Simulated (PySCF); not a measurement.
## C2H7FGaO (charge −1): NMR shielding calculation

System: C2H7FGaO, charge −1.
Method: GIAO PBE0/pcSseg-1 NMR shielding, non-relativistic, gas phase (PySCF 2.14.0).

The geometry comes from this level: PBE0-D3(BJ)/ma-def2-SVP. Figures and captions count atoms from 1; the log counts them from 0 in places.

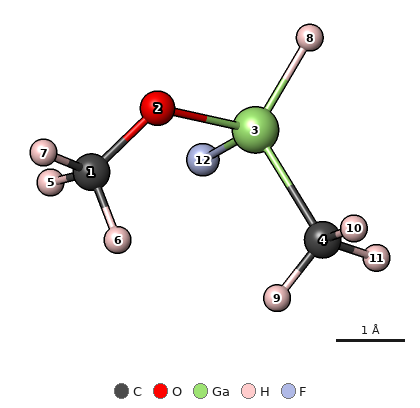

Fig. 1: The input geometry (ball-and-stick view, seen at a tilt; atoms are numbered from 1 in the order of the input). Sticks mark near contacts. Bond lengths as drawn: C–Ga 2.01 Å, C–H 1.10 to 1.12 Å, C–O 1.37 Å, F–Ga 1.86 Å, Ga–H 1.60 Å and Ga–O 1.88 Å.

## The input
```
{"job": {"kind": "nmr", "xc": "PBE0", "basis": "pcSseg-1", "pop": false}, "charge": -1, "multiplicity": 1}
C     -1.812986    -0.392798     0.402840
O     -1.207714     0.792389     0.063080
Ga     0.468074     0.780308    -0.795454
C      1.821494    -0.133283     0.378651
H     -2.136654    -0.992929    -0.478252
H     -1.168096    -1.069624     1.013892
H     -2.726866    -0.208691     1.011859
H      0.773765     2.266300    -1.303182
H      1.479223    -1.143189     0.662126
H      1.993185     0.440593     1.305918
H      2.788954    -0.240978    -0.141010
F      0.226133    -0.319300    -2.275540
```

The first line tells a small driver script what to run in PySCF; the rest is the geometry in Å.

Run on 1 CPU thread, shared host.

Command:
```bash
OMP_NUM_THREADS=1 python <driver script> task.json out
```

## The program's output
```
coarse grid: 45560 points
cycle   1  E = -2179.4538807039  dE = -4.951e-01  |g| = 1.363e+00  |ddm| = 2.992e+00
cycle   2  E = -2179.0318060807  dE =  4.221e-01  |g| = 2.086e+00  |ddm| = 2.903e+00
cycle   3  E = -2179.6975621480  dE = -6.658e-01  |g| = 2.346e-01  |ddm| = 2.141e+00
cycle   4  E = -2179.7059630190  dE = -8.401e-03  |g| = 9.121e-02  |ddm| = 2.101e-01
cycle   5  E = -2179.7072783934  dE = -1.315e-03  |g| = 1.917e-02  |ddm| = 7.700e-02
cycle   6  E = -2179.7073352855  dE = -5.689e-05  |g| = 7.876e-03  |ddm| = 1.923e-02
cycle   7  E = -2179.7073455756  dE = -1.029e-05  |g| = 9.632e-04  |ddm| = 6.155e-03
cycle   8  E = -2179.7073457890  dE = -2.133e-07  |g| = 1.198e-04  |ddm| = 1.377e-03
final grid: 96128 points
cycle   9  E = -2179.7073675111  dE = -9.592e-08  |g| = 1.074e-04  |ddm| = 9.617e-04
cycle  10  E = -2179.7073675114  dE = -2.938e-10  |g| = 1.054e-04  |ddm| = 2.010e-04
cycle  11  E = -2179.7073675137  dE = -2.340e-09  |g| = 2.405e-05  |ddm| = 1.018e-04
cycle  12  E = -2179.7073675138  dE = -8.868e-11  |g| = 7.547e-06  |ddm| = 1.980e-05
```

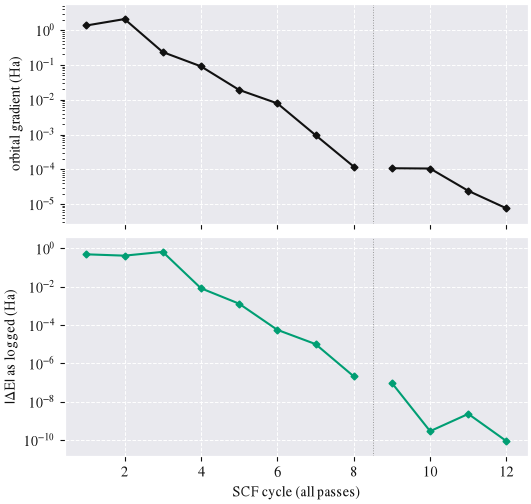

Fig. 2: Convergence of the self-consistent field: orbital gradient and size of the energy change against the SCF cycle. The dotted line marks the change from a coarse to the final integration grid. The first 8 cycles use a coarse grid, the final grid takes over at cycle 9, and the field converges after 12 cycles in all.

```
converged SCF energy = -2179.7073675138

GIAO shielding tensors (ppm)
atom      isotropic    diamagn.    paramagn.     s11        s22        s33       span
  0 C      128.855     240.798    -111.943    101.922    103.883    180.761     78.840
  1 O      326.214     401.108     -74.894    235.875    358.731    384.036    148.161
  2 Ga    1478.980    2637.703   -1158.722   1409.701   1424.692   1602.548    192.847
  3 C      197.057     253.224     -56.168    188.307    192.717    210.145     21.838
  4 H       27.255      29.038      -1.782     22.672     24.917     34.177     11.505
  5 H       27.490      30.504      -3.014     22.613     26.032     33.825     11.212
  6 H       27.805      28.417      -0.612     23.326     25.242     34.848     11.522
  7 H       27.155      28.757      -1.602     21.523     21.663     38.278     16.755
  8 H       31.647      32.677      -1.029     26.592     30.193     38.158     11.566
  9 H       32.735      31.556       1.179     28.213     29.605     40.387     12.174
 10 H       32.506      30.589       1.917     28.024     29.753     39.740     11.715
 11 F      399.659     479.063     -79.404    352.226    416.466    430.283     78.057
```

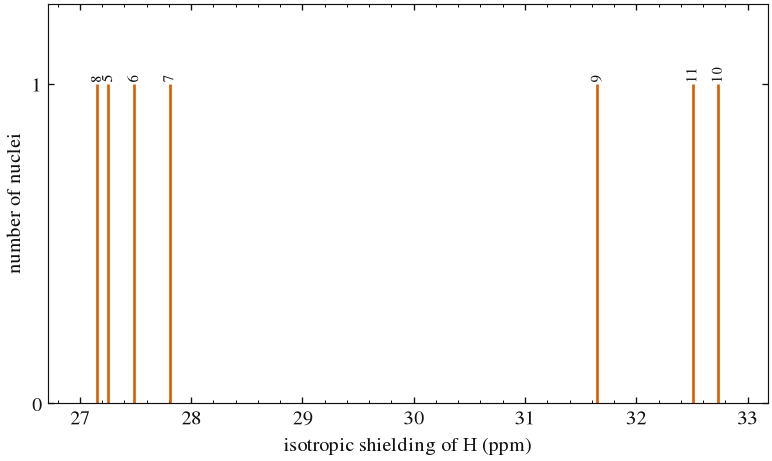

Fig. 3: Isotropic shieldings of the hydrogen nuclei in this fixed geometry, labelled by atom number; shielding grows to the right, so chemical shift grows to the left. The least shielded is H8 (27.2 ppm), the most shielded H10 (32.7 ppm).

## Summary

| quantity | value |
| --- | --- |
| outcome | converged |
| total energy | −2179.707368 hartree |
| HOMO | −2.05 eV |
| LUMO | 5.48 eV |
| isotropic shielding, C | 128.9 to 197.1 ppm |
| isotropic shielding, O | 326.2 ppm |
| isotropic shielding, Ga | 1479.0 ppm |
| isotropic shielding, H | 27.2 to 32.7 ppm |
| isotropic shielding, F | 399.7 ppm |
| wall time | 11 s |
| peak memory | 0.92 GiB |

## Remarks

Spin–orbit coupling is left out, which matters for the heavy atoms.

Hardware: one thread of Arm Neoverse V2. The machine was shared with other jobs.
